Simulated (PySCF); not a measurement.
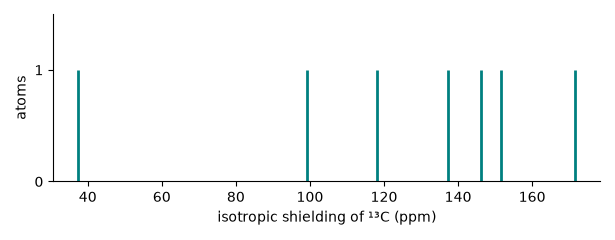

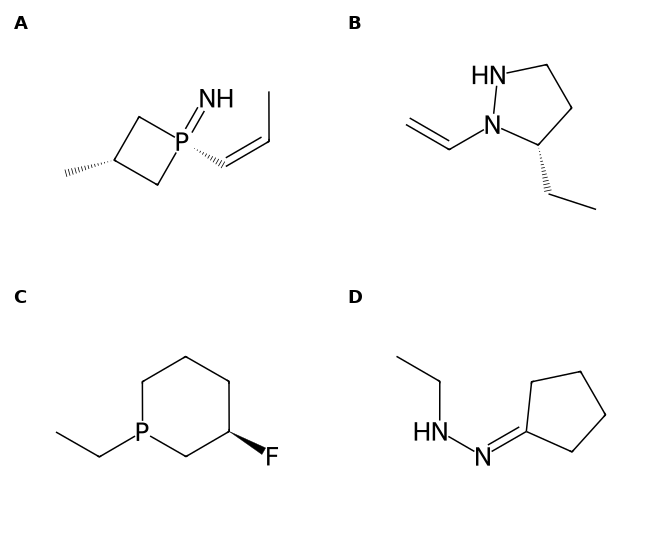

The sticks are computed shieldings of one of the molecules, for one fixed geometry (GFN2-xTB) with near-equal lines merged to their mean. Low shielding means a high chemical shift. Method: GIAO PBE0/pcSseg-1 NMR shielding, non-relativistic, gas phase (PySCF 2.14.0).

### Which molecule gives this pattern?

B, `C=CN1NCC[C@@H]1CC`. Its 7 C atoms give lines at 37.4, 99.1, 118.0, 137.4, 146.1, 151.7, 171.7 ppm.

The geometry is semi-empirical. Around P such bond lengths and angles can be off by a tenth of an ångström or more and by several degrees, and values that hang on the shape move with them.

Time and hardware: 4 timed runs behind this (PBE0/pcSseg-1 NMR shielding; inputs of 23 atoms) needed 2.2 to 2.4 min of wall time each, on one thread (processor not recorded).
